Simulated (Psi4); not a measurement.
**Single-point calculation, with input and output: SbH₃**

System: SbH₃, SMILES [SbH3].
Method: wB97X-V/def2-TZVPP, RKS, core potentials def2 (Psi4 1.11).

The geometry comes from this level: PBE0-D4/def2-TZVP.

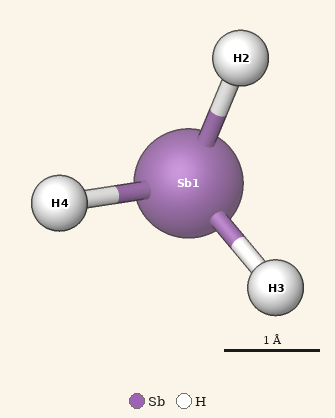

**Figure 1.** The input geometry (ball-and-stick view, seen at a tilt; atoms are numbered from 1 in the order of the input). Sticks mark near contacts. Bond lengths as drawn: H–Sb 1.71 Å.

## Input (job.json)
```
{
 "schema_name": "qcschema_input",
 "schema_version": 1,
 "molecule": {
  "schema_name": "qcschema_molecule",
  "schema_version": 2,
  "symbols": ["Sb", "H", "H", "H"],
  "geometry": [0.86228203, -0.58543715, -0.87777778, 1.59473988, 0.13643823, 2.18055498, -1.96361442, -1.8602464, 0.01681856, -0.49321852, 2.30905635, -1.31959575],
  "molecular_charge": 0,
  "molecular_multiplicity": 1,
  "fix_symmetry": "c1",
  "fix_com": true,
  "fix_orientation": true
 },
 "driver": "energy",
 "model": {
  "method": "wb97x-v",
  "basis": "def2-TZVPP"
 },
 "keywords": {
  "puream": true,
  "e_convergence": 1e-09,
  "d_convergence": 1e-08,
  "scf_type": "pk",
  "dft_radial_points": 99,
  "dft_spherical_points": 590
 }
}
```

Machine: 1 thread of Intel Xeon (Granite Rapids), 64 GiB of memory available, shared host.

Command:
```bash
psi4 --qcschema job.json -n 1 --memory 2200MB
```

## Log
```
Psi4 1.11 release

   => Loading Basis Set <=

    Name: DEF2-TZVPP
    Role: ORBITAL
    Keyword: BASIS

    !!!  WARNING: ECP capability is in beta. Please check occupations closely.  !!!

         ---------------------------------------------------------
                                   SCF
                              RKS Reference
                        1 Threads,   2098 MiB Core
         ---------------------------------------------------------

  ==> Geometry <==

    Molecular point group: c1
    Full point group: C1

    Geometry (in Bohr), charge = 0, multiplicity = 1:

       Center              X                  Y                   Z               Mass
    ------------   -----------------  -----------------  -----------------  -----------------
         SB           0.862282030000    -0.585437150000    -0.877777780000   120.903812000000
         H            1.594739880000     0.136438230000     2.180554980000     1.007825032230
         H           -1.963614420000    -1.860246400000     0.016818560000     1.007825032230
         H           -0.493218520000     2.309056350000    -1.319595750000     1.007825032230

  Running in c1 symmetry.

  Rotational constants: A =      2.80028  B =      0.25523  C =      0.25523 [cm^-1]
  Rotational constants: A =  83950.32707  B =   7651.69334  C =   7651.67870 [MHz]
  Nuclear repulsion =   22.034308898789828

  Charge       = 0
  Multiplicity = 1
  Electrons    = 26
  Nalpha       = 13
  Nbeta        = 13

  ==> Algorithm <==

  SCF Algorithm Type is PK.
  DIIS enabled.
  MOM disabled.
  Fractional occupation disabled.
  Guess Type is SAD.
  Energy threshold   = 1.00e-09
  Density threshold  = 1.00e-08
  Integral threshold = 1.00e-12

  ==> Primary Basis <==

  Basis Set: DEF2-TZVPP
    Blend: DEF2-TZVPP
    Number of shells: 34
    Number of basis functions: 92
    Number of Cartesian functions: 104
    Spherical Harmonics?: true
    Max angular momentum: 3

  Core potential: DEF2-TZVPP
    Number of shells: 4
    Number of ECP primitives: 18
    Number of ECP core electrons: 28
    Max angular momentum: 3

  ==> DFT Potential <==

   => LibXC <=

    Version 7.1.2

   => Composite Functional: WB97X-V <=

    wB97X-V Hyb-GGA Exchange-Correlation Functional

    Deriv               =              1
    GGA                 =           TRUE
    Meta                =          FALSE

    Exchange Hybrid     =           TRUE
    MP2 Hybrid          =          FALSE

   => Exchange-Correlation Functionals <=

    1.0000   wB97X-V range-separated functional

   => Exact (HF) Exchange <=

    0.8330            HF,LR [omega = 0.3000]
    0.1670               HF

   => LibXC Density Thresholds  <==

    XC_HYB_GGA_XC_WB97X_V:  1.00E-14

   => VV10 Non-Local Parameters <=

    VV10 B              =     6.0000E+00
    VV10 C              =     1.0000E-02

   => Molecular Quadrature <=

    Radial Scheme          =       TREUTLER
    Pruning Scheme         =           NONE
    Nuclear Scheme         =       TREUTLER

    Blocking Scheme        =         OCTREE
    BS radius alpha        =              1
    Pruning alpha          =              1
    Radial Points          =             99
    Spherical Points       =            590
    Total Points           =         223284
    Total Blocks           =           1669
    Max Points             =            256
    Max Functions          =             92
    Weights Tolerance      =       1.00E-15

  ==> Integral Setup <==

  Using in-core PK algorithm.
   Calculation information:
      Number of atoms:                   4
      Number of AO shells:              34
      Number of primitives:             53
      Number of atomic orbitals:       104
      Number of basis functions:        92

      Integral cutoff                 1.00e-12
      Number of threads:                 1

  Performing in-core PK
  Using 27458343 doubles for integral storage.
  We computed 177310 shell quartets total.
  Whereas there are 177310 unique shell quartets.

  Computing range-separated integrals for PK
  We computed 177310 wK shell quartets total.
  Whereas there are 177310 wK unique shell quartets.

  ==> DiskJK: Disk-Based J/K Matrices <==

    J tasked:                  Yes
    K tasked:                  Yes
    wK tasked:                 Yes
    Omega:               3.000E-01
    Memory [MiB]:             1036
    Schwarz Cutoff:          1E-12

  Cached 100.0% of DFT collocation blocks in 0.525 [GiB].

  Minimum eigenvalue in the overlap matrix is 5.9700606376E-03.
  Reciprocal condition number of the overlap matrix is 1.2290378479E-03.
    Using symmetric orthogonalization.

  ==> Pre-Iterations <==

  SCF Guess: Superposition of Atomic Densities via on-the-fly atomic UHF (no occupation information).

   -------------------------
    Irrep   Nso     Nmo
   -------------------------
     A         92      92
   -------------------------
    Total      92      92
   -------------------------

  ==> Iterations <==

                        Total Energy        Delta E     RMS |[F,P]|

   @RKS iter SAD:  -240.00619107606516   -2.40006e+02   0.00000e+00
   @RKS iter   1:  -241.84417658144548   -1.83799e+00   6.90152e-03 ADIIS/DIIS
   @RKS iter   2:  -241.95175499196620   -1.07578e-01   5.20200e-03 ADIIS/DIIS
   @RKS iter   3:  -242.00843832955584   -5.66833e-02   1.78336e-04 ADIIS/DIIS
   @RKS iter   4:  -242.00863048902778   -1.92159e-04   5.24854e-05 DIIS
   @RKS iter   5:  -242.00865112069235   -2.06317e-05   1.71879e-05 DIIS
   @RKS iter   6:  -242.00865428226939   -3.16158e-06   6.23318e-06 DIIS
   @RKS iter   7:  -242.00865466042413   -3.78155e-07   8.57233e-07 DIIS
   @RKS iter   8:  -242.00865467523843   -1.48143e-08   1.72916e-07 DIIS
   @RKS iter   9:  -242.00865467578208   -5.43650e-10   3.99066e-08 DIIS
   @RKS iter  10:  -242.00865467580167   -1.95826e-11   1.62811e-08 DIIS
   @RKS iter  11:  -242.00865467580368   -2.01794e-12   3.37406e-09 DIIS
  Energy and wave function converged.

  ==> Post-Iterations <==

   Electrons on quadrature grid:
      Ntotal   =   25.9999998953 ; deviation = -1.047e-07

    Orbital Energies [Eh]
    ---------------------

    Doubly Occupied:

       1A     -5.816340     2A     -4.051053     3A     -4.051052
       4A     -4.045246     5A     -1.411968     6A     -1.411968
       7A     -1.406912     8A     -1.406912     9A     -1.403628
      10A     -0.704255    11A     -0.439881    12A     -0.439874
      13A     -0.357787

    Virtual:

      14A      0.065637    15A      0.065642    16A      0.102951
      17A      0.180988    18A      0.180988    19A      0.182587
      20A      0.259083    21A      0.259085    22A      0.261183
      23A      0.364020    24A      0.364021    25A      0.389010
      26A      0.493502    27A      0.493513    28A      0.502379
      29A      0.688932    30A      0.720123    31A      0.720131
      32A      0.796468    33A      0.796475    34A      0.830431
      35A      0.873091    36A      0.983419    37A      0.983420
      38A      0.998355    39A      1.096575    40A      1.111022
      41A      1.111037    42A      1.164446    43A      1.164449
      44A      1.202029    45A      1.237206    46A      1.237215
      47A      1.309047    48A      1.309049    49A      1.313219
      50A      1.428245    51A      1.792452    52A      1.792467
      53A      2.432610    54A      2.494566    55A      2.495710
      56A      2.524539    57A      2.524547    58A      2.586251
      59A      2.586259    60A      2.699930    61A      2.705503
      62A      2.705520    63A      3.267873    64A      3.279839
      65A      3.279846    66A      3.315828    67A      3.315829
      68A      3.458345    69A      3.483310    70A      3.502843
      71A      3.502858    72A      3.518442    73A      3.611171
      74A      3.632563    75A      3.632579    76A      3.867857
      77A      3.908588    78A      3.908604    79A      3.956751
      80A      3.956777    81A      3.981304    82A      4.137048
      83A      4.137053    84A      4.174428    85A      4.608757
      86A      4.608780    87A      4.724054    88A     39.480767
      89A     39.573308    90A     39.573341    91A     40.485225
      92A    113.139718

    Final Occupation by Irrep:
              A
    DOCC [    13 ]
    NA   [    13 ]
    NB   [    13 ]

  @RKS Final Energy:  -242.00865467580368

   => Energetics <=

    Nuclear Repulsion Energy =             22.0343088987898277
    One-Electron Energy =                -465.4740668871048683
    Two-Electron Energy =                 215.2209300481469541
    DFT Exchange-Correlation Energy =     -13.8900007401503949
    Empirical Dispersion Energy =           0.0000000000000000
    VV10 Nonlocal Energy =                  0.1001740045147654
    Total Energy =                       -242.0086546758036832

Computation Completed

Properties will be evaluated at   0.000000,   0.000000,   0.000000 [a0]

Properties computed using the SCF density matrix

 Multipole Moments:

 ------------------------------------------------------------------------------------
     Multipole            Electronic (a.u.)      Nuclear  (a.u.)        Total (a.u.)
 ------------------------------------------------------------------------------------

 L = 1.  Multiply by 2.5417464519 to convert [e a0] to [Debye]
 Dipole X            :        -18.8871873           18.9703936            0.0832064
 Dipole Y            :         12.8233423          -12.8798063           -0.0564640
 Dipole Z            :         19.2263947          -19.3111111           -0.0847164
 Magnitude           :                                                    0.1314852

 ------------------------------------------------------------------------------------

	total time  =         28 seconds =       0.47 minutes

    Psi4 run time: 0:00:28.63
```

## File result.json
```
{
 "driver": "energy",
 "model": {
  "method": "wb97x-v",
  "basis": "def2-TZVPP"
 },
 "success": true,
 "return_result": -242.00865467580368,
 "properties": {
  "calcinfo_nbasis": 92,
  "calcinfo_nmo": 92,
  "calcinfo_nalpha": 13,
  "calcinfo_nbeta": 13,
  "calcinfo_natom": 4,
  "nuclear_repulsion_energy": 22.034308898789828,
  "return_energy": -242.00865467580368,
  "scf_one_electron_energy": -465.47406688710487,
  "scf_two_electron_energy": 215.22093004814695,
  "scf_vv10_energy": 0.10017400451476537,
  "scf_xc_energy": -13.890000740150395,
  "scf_dipole_moment": [0.08320637452953505, -0.056463962799488954, -0.08471642362475151],
  "scf_total_energy": -242.00865467580368,
  "scf_iterations": 11
 }
}
```

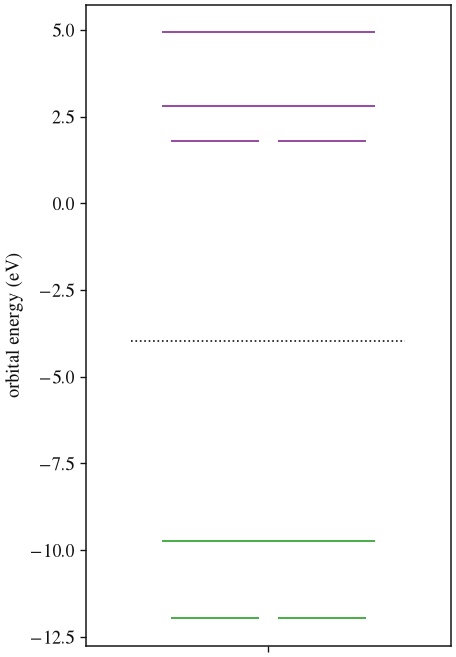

**Figure 2.** Orbital energies near the frontier; the dotted line parts filled from empty levels, and levels within 0.02 eV of each other stand side by side. Highest filled −9.74 eV, lowest empty 1.79 eV, 11.53 eV apart.

## Summary

- outcome: converged
- total energy: −242.008655 hartree
- basis functions: 92
- HOMO: −9.74 eV
- LUMO: 1.79 eV
- dipole moment: 0.33 D
- wall time: 30 s
- peak memory: 0.97 GiB
